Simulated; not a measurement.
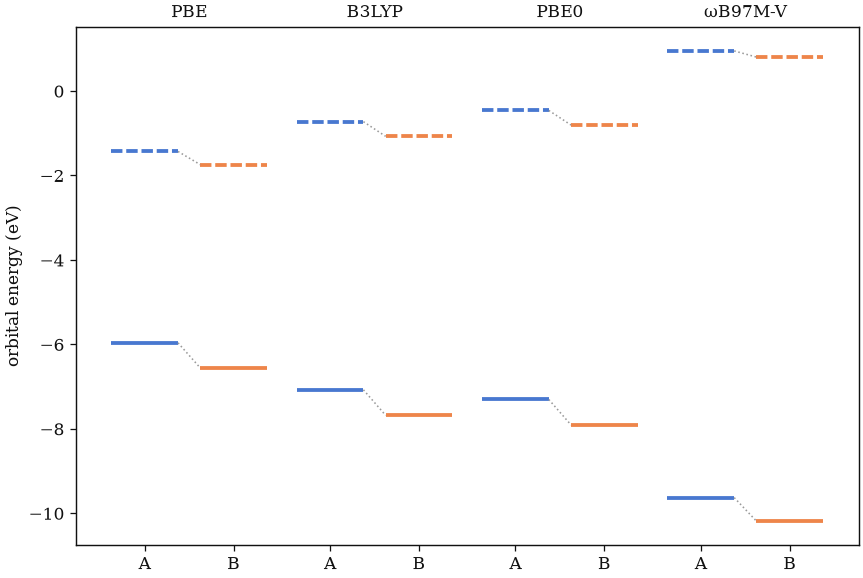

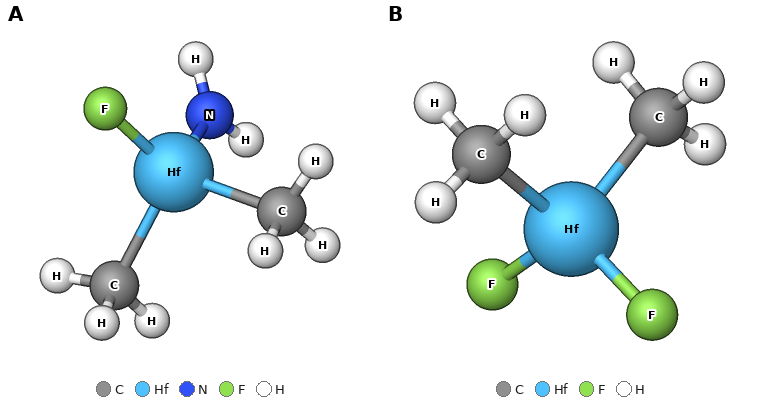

One change: A, C₂H₈FHfN (SMILES [CH3][Hf]([CH3])([NH2])[F]), becomes B, C₂H₆F₂Hf (SMILES [CH3][Hf]([CH3])([F])[F]). NH₂ on Hf is replaced by F. HOMO (solid) and LUMO (dashed) computed in def2-TZVPP at PBE0-D4/def2-TZVP geometries, both minima by their frequencies, gas phase. Empty levels above zero depend strongly on the basis.

> What does the change do to HOMO and LUMO?

PBE: the HOMO falls by 0.59 eV, the LUMO falls by 0.31 eV, and the separation goes from 4.53 to 4.82 eV. B3LYP: the HOMO falls by 0.60 eV, the LUMO falls by 0.35 eV, and the separation goes from 6.35 to 6.61 eV. PBE0: the HOMO falls by 0.60 eV, the LUMO falls by 0.35 eV, and the separation goes from 6.85 to 7.10 eV. ωB97M-V: the HOMO falls by 0.56 eV, the LUMO falls by 0.15 eV, and the separation goes from 10.58 to 10.99 eV.

> Do the functionals agree on the effect?

They agree on the direction for both levels; the HOMO shift lies between −0.60 and −0.56 eV and the LUMO shift between −0.35 and −0.15 eV, while the separations themselves differ by up to 6.2 eV between functionals.

Note: core potentials past krypton; spin-orbit coupling is left out, and with Hf it can shift these values.
